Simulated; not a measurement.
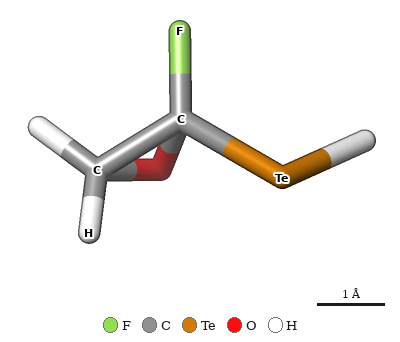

Starting structure of C2H3FOTe (coarse preliminary run). The picture is a stick view, seen at a tilt.

The start comes from a force field.

These are results of RKS PBE-D4/def2-SVP, not measurements.

The input:
```yaml
crystal:
  periodic: [false, false, false]
  atoms:
    - {symbol: F, position_ang: [-1.581700, 0.255600, 0.613000]}
    - {symbol: C, position_ang: [-0.317600, 0.071100, 0.244400]}
    - {symbol: Te, position_ang: [1.266100, 0.574400, 1.553800]}
    - {symbol: C, position_ang: [-0.008600, -0.912100, -0.820800]}
    - {symbol: O, position_ang: [-0.059400, 0.455300, -1.099900]}
    - {symbol: H, position_ang: [0.777200, 2.244100, 1.583200]}
    - {symbol: H, position_ang: [0.961900, -1.359000, -0.872200]}
    - {symbol: H, position_ang: [-0.945800, -1.386500, -1.257300]}
basis:
  gaussian: {orbitals: def2-SVP}
hamiltonian: {xc: pbe, dispersion: d4}
relax: {f_tol: 0.03, max_steps: 200}
```

Launched with:
```bash
dft run in.yaml --threads 4 --pin off --events-out ev --progress --plain --max-ram 10444MiB
```

Q: Where does the relaxation end?

A: Over 5 accepted moves (6 points after the start) the energy falls by 0.300 eV. Largest force component: 2.6 eV/Å at the start, 0.022 eV/Å at the end. The line search rejected the trial step at point 3 of the run, counted from 0. The largest move after the best rigid fit is that of Te3, 0.14 Å. By element the largest moves are Te 0.14 Å, H 0.12 Å, C 0.08 Å, O 0.07 Å, F 0.05 Å. Near-neighbour distances that change, for instance: C2–Te3 2.116 → 2.190 Å, Te3–H6 1.740 → 1.681 Å, C4–O5 1.397 → 1.455 Å, C2–O5 1.422 → 1.380 Å. Among the angles between lasting bonds that change: F1–C2–Te3 120.5° → 112.1°, O5–C4–H8 107.6° → 114.6°, H7–C4–H8 123.7° → 116.7°.

Final geometry:

```xyz
8

F    -1.5508    0.2879    0.6428
C    -0.2835    0.1099    0.1770
Te    1.2248    0.6072    1.6850
C    -0.0434   -0.9175   -0.8478
O    -0.0911    0.5094   -1.1298
H     0.8001    2.2312    1.5911
H     0.9483   -1.3954   -0.9550
H    -0.9124   -1.4898   -1.2191
```

The end point in the same view:

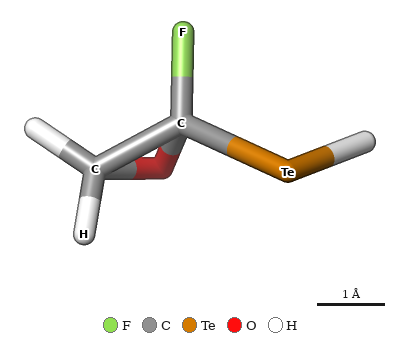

Time and hardware: a run of the calculation behind this (8 atoms in its input) needed 9 s of wall time on 4 threads of Arm Neoverse V1. The host was shared, and the program was a development build.
